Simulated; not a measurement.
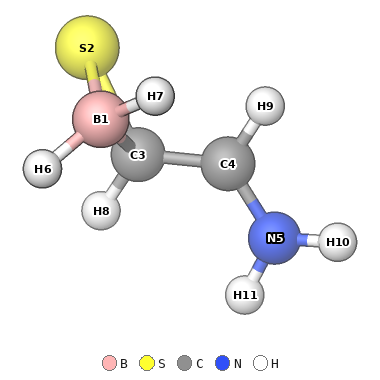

The system is C2H6BNS; the picture shows the reference structure. The first coordinate is: dihedral B1–C3–C4–N5; the second: dihedral C3–C4–N5–H10. Nothing is relaxed (all other coordinates rigid). The scan uses a 9 × 9 grid. Energies: eV, counted from the lowest grid point. Energies and slopes of some neighbouring points disagree (a jump in structure or state, or too coarse a mesh). The calculation used an electronic-structure code, RKS B3LYP-D4/def2-SVP.

Its coordinates:

```xyz
11

B    -0.2135    1.4058    0.9431
S    -1.6380    0.3884    1.6443
C    -0.2438   -0.3450    0.7809
C    -0.2736   -0.5051   -0.5955
N     0.6342   -1.1637   -1.3276
H     0.7371    1.6865    1.6364
H    -0.4481    2.0751   -0.0381
H     0.5359   -0.8541    1.3582
H    -1.0985   -0.0532   -1.1540
H     0.6307   -1.1019   -2.3373
H     1.4430   -1.5901   -0.8901
```

Range: dihedral B1–C3–C4–N5 from −180 to 140°; dihedral C3–C4–N5–H10 from −180 to 140°.

### Predict the map.

The lowest grid point is at dihedral B1–C3–C4–N5 = −60°, dihedral C3–C4–N5–H10 = −180°. Some other grid points that lie below all their computed neighbours, which need not make them true minima: dihedral B1–C3–C4–N5 = −60°, dihedral C3–C4–N5–H10 = 20° (0.10 eV higher); dihedral B1–C3–C4–N5 = 140°, dihedral C3–C4–N5–H10 = −180° (0.21 eV higher); dihedral B1–C3–C4–N5 = 140°, dihedral C3–C4–N5–H10 = 20° (0.22 eV higher). The highest grid point, dihedral B1–C3–C4–N5 = 20°, dihedral C3–C4–N5–H10 = 100°, lies 4.02 eV above the lowest.

```tsv
dihedral C3–C4–N5–H10 ↓, dihedral B1–C3–C4–N5 →	−180	−140	−100	−60	−20	20	60	100	140
140	1.92	2.33	0.90	0.50	1.59	2.70	1.68	0.74	0.82
100	2.84	3.53	1.79	1.24	2.31	4.02	2.62	1.36	1.45
60	1.99	2.68	1.28	0.83	1.62	2.74	2.10	0.82	0.80
20	1.21	1.63	0.39	0.10	0.95	1.78	1.26	0.24	0.22
−20	1.45	1.77	0.45	0.11	1.20	2.01	1.27	0.39	0.45
−60	2.50	2.93	1.33	0.88	2.03	3.53	2.18	1.13	1.25
−100	2.53	3.36	1.73	1.16	2.07	3.43	2.53	1.19	1.22
−140	1.45	2.07	0.77	0.38	1.16	2.10	1.59	0.45	0.40
−180	1.16	1.60	0.36	0.00	0.92	1.66	1.15	0.21	0.21
```

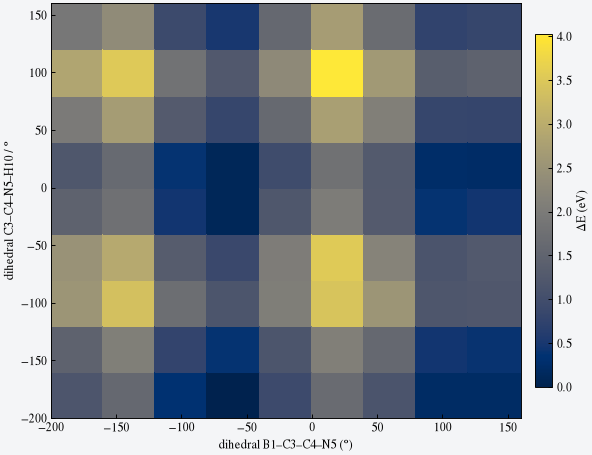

The picture shows one coloured cell a grid point.

The whole map (81 points run) took 9 min on 1 thread of Intel(R) Xeon(R) Platinum 8259CL CPU @ 2.50GHz (Skylake/Cascade Lake), on a shared host.
